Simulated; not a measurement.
# Dielectric screening across 1T-MgI₂ under antimonene

1T-MgI₂ under antimonene in a weak electric field along the normal (PBE-D3(BJ) in the unnamed code), with the atoms held in place. The curve is the change of the local field over that of the applied one, averaged over planes and then over 2.8 Å along z; ticks mark the 5 atomic layers.

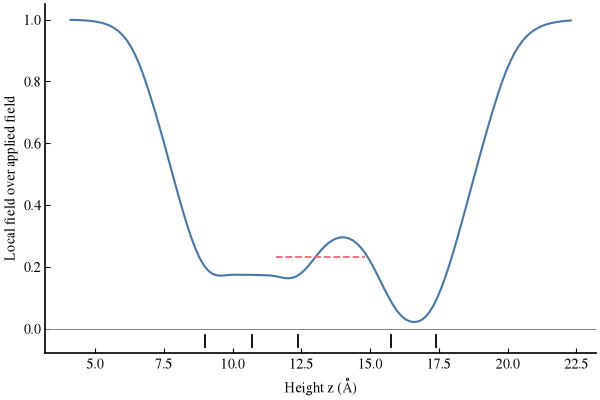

At the edges of the plot the field comes close to the applied one. In the middle it averages 0.23 of the applied field (dashed), whose inverse, about 4.3, is a rough figure for the permittivity of the interior across the layers, from the electrons alone since the atoms are held. It isn't uniform: in the inner half of that range it swings between 0.18 and 0.30, weakest within the layers, where the electrons are, and strongest in the gaps between them. Both sheets share one cell in the plane, so at least one of them is strained.

Unless a measurement is named, the values are calculated.

Measured cost of this study's runs, whether or not they are used above (unnamed code, PBE-D3(BJ), MgSb2I2, 5 atoms, k-mesh 12×12×1, cutoff 420 eV), all on 2 threads of Intel Xeon at 2.70GHz, shared host:

| run | runs | wall time |
| --- | --- | --- |
| SCF, bands and DOS | 1 | 52 s |
| SCF and bands | 2 | 49 to 53 s each |
